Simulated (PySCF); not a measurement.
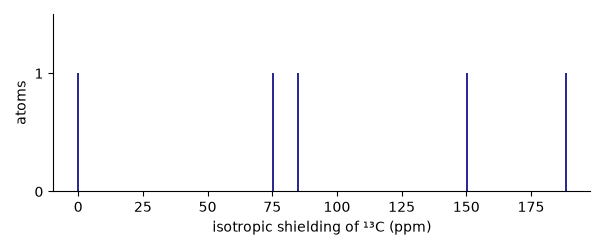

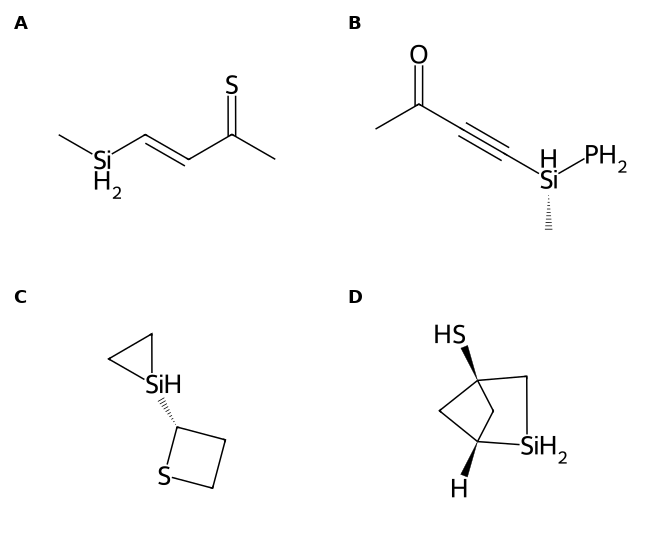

The sticks are computed shieldings of one of the molecules, for one fixed geometry (GFN2-xTB) with near-equal lines merged to their mean. Low shielding means a high chemical shift. Method: GIAO PBE0/pcSseg-1 NMR shielding, non-relativistic, gas phase (PySCF 2.14.0).

**Which molecule gives this pattern?**

B, `CC(=O)C#C[Si@@H](C)P`. Its 5 C atoms give lines at −0.2, 75.4, 85.1, 150.3, 188.5 ppm.

The geometry is semi-empirical. Around P, Si such bond lengths and angles can be off by a tenth of an ångström or more and by several degrees, and values that hang on the shape move with them.

Time and hardware: 4 timed runs behind this (PBE0/pcSseg-1 NMR shielding; inputs of 17 atoms) needed 53 to 78 s of wall time each, on one thread of Arm Neoverse N1. The hosts were shared with other jobs.
